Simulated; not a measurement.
# Relaxation around Ni on the Si site in SiC

Ni on the Si site in SiC, a crystal with space group F4̄3m: charge state +1, in a supercell of 54 atoms whose total spin moment was set to 1 μB. The atoms were relaxed with r²SCAN.

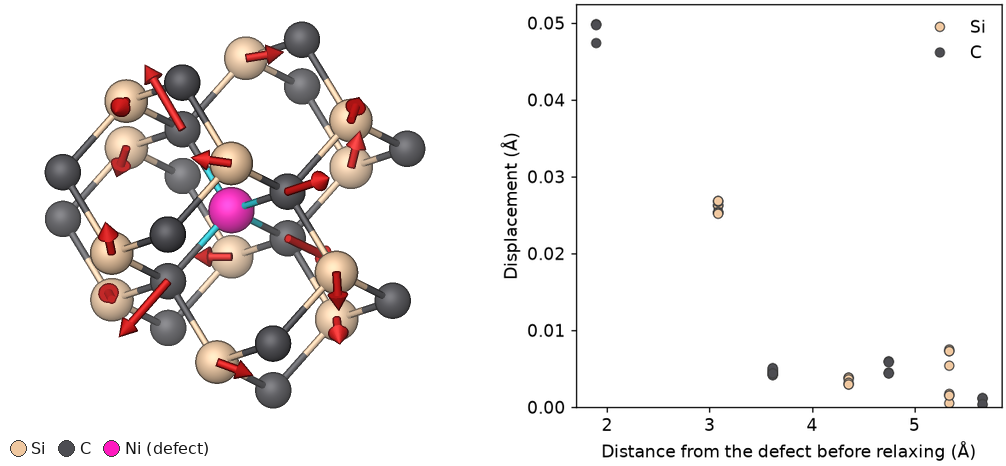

Left: the surroundings of the defect before relaxing, with arrows 30 times as long as the displacements. Right: how far each other atom moves.

The nearest neighbours of the Ni atom are four C. Their distance from it grows from 1.89 to 1.94 Å on average. The largest displacement of another atom is 0.05 Å; beyond 4.6 Å, half the shortest distance between a defect and its periodic image, no atom moves by more than 0.01 Å.

Cost of the run (relaxation of atoms, r2SCAN, spin-polarised, Si26NiC27, 54 atoms, charge +1, k-mesh 2×2×2, cutoff 500 eV): 7.2 min of wall time on 4 threads of Arm Neoverse V1, shared host.
